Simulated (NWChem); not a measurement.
## Single-point calculation of CH3F2O (charge −1) (part 1 of 2)

- system: CH3F2O, charge −1
- method: TPSS/pcseg-1, RKS, dispersion D3(0) (NWChem 7.3.0)

The run did not end well.

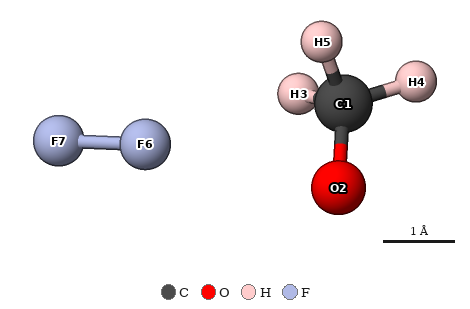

Fig. 1: The structure as given in the input (ball-and-stick view, seen at a tilt; atoms are numbered from 1 in the order of the input).

Input file
```
start ch3f2o
memory 2200 mb
charge -1
geometry noautosym nocenter noautoz
 C        0.023600      -0.019000      -0.005780
 O        1.039000      -0.838200      -0.254880
 H       -1.013900      -0.475800      -0.097980
 H       -0.049300       0.896000      -0.677180
 H        0.000600       0.437000       1.035820
 F       -1.677840      -2.557420       0.657180
 F       -2.633880      -3.461220       1.058970
end
basis spherical bse
 * library pcseg-1
end
dft
 xc xtpss03 ctpss03
 disp vdw 3
 grid fine
 convergence energy 1e-08
 iterations 100
 mulliken
 noprint "final vectors analysis"
end
task dft
```

Launch command:
```bash
nwchem ch3f2o.nw > ch3f2o.out
```

What the program printed
```
Northwest Computational Chemistry Package (NWChem) 7.3.0
             --------------------------------------------------------

           Job information
           ---------------

    nwchem branch   = 7.3.0
    use scalapack   = T
    input           = ch3f2o.nw
    prefix          = ch3f2o.
    data base       = ./ch3f2o.db
    status          = startup
    nproc           =        1

           Memory information
           ------------------

    heap     =     72089596 doubles =      550.0 Mbytes
    stack    =     72089601 doubles =      550.0 Mbytes
    global   =    144179200 doubles =     1100.0 Mbytes (distinct from heap & stack)
    total    =    288358397 doubles =     2200.0 Mbytes
    verify   = yes
    hardfail = no

           Directory information
           ---------------------

  0 permanent = .
  0 scratch   = .

                                NWChem Input Module
                                -------------------

 Scaling coordinates for geometry "geometry" by  1.889725989
 (inverse scale =  0.529177249)

                             Geometry "geometry" -> ""
                             -------------------------

 Output coordinates in angstroms (scale by  1.889725989 to convert to a.u.)

  No.       Tag          Charge          X              Y              Z
 ---- ---------------- ---------- -------------- -------------- --------------
    1 C                    6.0000     0.02360000    -0.01900000    -0.00578000
    2 O                    8.0000     1.03900000    -0.83820000    -0.25488000
    3 H                    1.0000    -1.01390000    -0.47580000    -0.09798000
    4 H                    1.0000    -0.04930000     0.89600000    -0.67718000
    5 H                    1.0000     0.00060000     0.43700000     1.03582000
    6 F                    9.0000    -1.67784000    -2.55742000     0.65718000
    7 F                    9.0000    -2.63388000    -3.46122000     1.05897000

      Atomic Mass
      -----------

      C                 12.000000
      O                 15.994910
      H                  1.007825
      F                 18.998400

 Effective nuclear repulsion energy (a.u.)     108.5010329767

            Nuclear Dipole moment (a.u.)
            ----------------------------
        X                 Y               Z
 ---------------- ---------------- ----------------
   -59.3647592737  -113.6295260495    25.7612926969

            XYZ format geometry
            -------------------
     7
 geometry
 C                     0.02360000    -0.01900000    -0.00578000
 O                     1.03900000    -0.83820000    -0.25488000
 H                    -1.01390000    -0.47580000    -0.09798000
 H                    -0.04930000     0.89600000    -0.67718000
 H                     0.00060000     0.43700000     1.03582000
 F                    -1.67784000    -2.55742000     0.65718000
 F                    -2.63388000    -3.46122000     1.05897000

 ==============================================================================
                                internuclear distances
 ------------------------------------------------------------------------------
       center one      |      center two      | atomic units |  angstroms
 ------------------------------------------------------------------------------
    2 O                |   1 C                |     2.50998  |     1.32822
    3 H                |   1 C                |     2.14929  |     1.13735
    4 H                |   1 C                |     2.14907  |     1.13724
    5 H                |   1 C                |     2.14914  |     1.13728
 ------------------------------------------------------------------------------
                         number of included internuclear distances:          4
 ==============================================================================

 ==============================================================================
                                 internuclear angles
 ------------------------------------------------------------------------------
        center 1       |       center 2       |       center 3       |  degrees
 ------------------------------------------------------------------------------
    2 O                |   1 C                |   3 H                |   115.75
    2 O                |   1 C                |   4 H                |   115.75
    2 O                |   1 C                |   5 H                |   115.75
    3 H                |   1 C                |   4 H                |   102.52
    3 H                |   1 C                |   5 H                |   102.52
    4 H                |   1 C                |   5 H                |   102.52
 ------------------------------------------------------------------------------
                            number of included internuclear angles:          6
 ==============================================================================

 Summary of "ao basis" -> "" (spherical)
 ------------------------------------------------------------------------------
       Tag                 Description            Shells   Functions and Types
 ---------------- ------------------------------  ------  ---------------------
 *                          pcseg-1                   on all atoms

                                 NWChem DFT Module
                                 -----------------

                      Basis "ao basis" -> "ao basis" (spherical)
                      -----
  [basis functions not shown]

 Summary of "ao basis" -> "ao basis" (spherical)
 ------------------------------------------------------------------------------
       Tag                 Description            Shells   Functions and Types
 ---------------- ------------------------------  ------  ---------------------
 C                          pcseg-1                  6       14   3s2p1d
 O                          pcseg-1                  6       14   3s2p1d
 H                          pcseg-1                  3        5   2s1p
 F                          pcseg-1                  6       14   3s2p1d

 Summary of "ao basis" -> "ao basis" (spherical)
 ------------------------------------------------------------------------------
       Tag                 Description            Shells   Functions and Types
 ---------------- ------------------------------  ------  ---------------------
 C                          pcseg-1                  6       14   3s2p1d
 O                          pcseg-1                  6       14   3s2p1d
 H                          pcseg-1                  3        5   2s1p
 F                          pcseg-1                  6       14   3s2p1d

  Caching 1-el integrals
  itol2e modified to match energy
  convergence criterion.
  tol_rho modified to match energy
  convergence criterion.

            General Information
            -------------------
          SCF calculation type: DFT
          Wavefunction type:  closed shell.
          No. of atoms     :     7
          No. of electrons :    36
           Alpha electrons :    18
            Beta electrons :    18
          Charge           :    -1
          Spin multiplicity:     1
          Use of symmetry is: off; symmetry adaption is: off
          Maximum number of iterations: 100
          AO basis - number of functions:    71
                     number of shells:    33
          Convergence on energy requested:  1.00D-08
          Convergence on density requested:  1.00D-05
          Convergence on gradient requested:  5.00D-04

              XC Information
              --------------
                  TPSS metaGGA Exchange Functional  1.000
             TPSS03 metaGGA Correlation Functional  1.000

             Grid Information
             ----------------
          Grid used for XC integration:  fine
          Radial quadrature: Mura-Knowles
          Angular quadrature: Lebedev.
          Tag              B.-S. Rad. Rad. Pts. Rad. Cut. Ang. Pts.
          ---              ---------- --------- --------- ---------
          C                   0.70       70          10.0       590
          O                   0.60       70          10.0       590
          H                   0.35       60          11.0       590
          F                   0.50       70          13.0       590
          Grid pruning is: on
          Number of quadrature shells:   460
          Spatial weights used:  Erf1

          Convergence Information
          -----------------------
          Convergence aids based upon iterative change in
          total energy or number of iterations.
          Levelshifting, if invoked, occurs when the
          HOMO/LUMO gap drops below (HL_TOL):  1.00D-02
          DIIS, if invoked, will attempt to extrapolate
          using up to (NFOCK): 10 stored Fock matrices.

                    Damping( 0%)  Levelshifting(0.5)       DIIS
                  --------------- ------------------- ---------------
          dE  on:    start            ASAP                start
          dE off:    2 iters        100 iters           100 iters

      Screening Tolerance Information
      -------------------------------
          Density screening/tol_rho:  1.00D-11
          AO Gaussian exp screening on grid/accAOfunc:  18
          CD Gaussian exp screening on grid/accCDfunc:  20
          XC Gaussian exp screening on grid/accXCfunc:  20
          Schwarz screening/accCoul:  1.00D-09

      Dispersion Parameters
      ---------------------

             DFT-D3 Model
          s6 scale factor  :        1.000000000000
          s8 scale factor  :        1.105000000000
          sr6 scale factor :        1.166000000000
          sr8 scale factor :        1.000000000000
              vdW contrib  :       -0.001526019799

      Superposition of Atomic Density Guess
      -------------------------------------

 Sum of atomic energies:        -312.57950088

 Renormalizing density from      35.00 to     36

      Non-variational initial energy
      ------------------------------

 Total energy =    -318.383903
 1-e energy   =    -667.630295
 2-e energy   =     240.745359
 HOMO         =      -0.041155
 LUMO         =       0.233790

   Time after variat. SCF:      0.3

     ---------------------------------------------
      Total Density - Mulliken Population Analysis
     ---------------------------------------------
```

Timing: the NWChem run behind this (7 atoms in its input) lasted 77 s of wall time on one thread of Intel Xeon Platinum 8488C (Sapphire Rapids). The host was shared, so the time is rough.
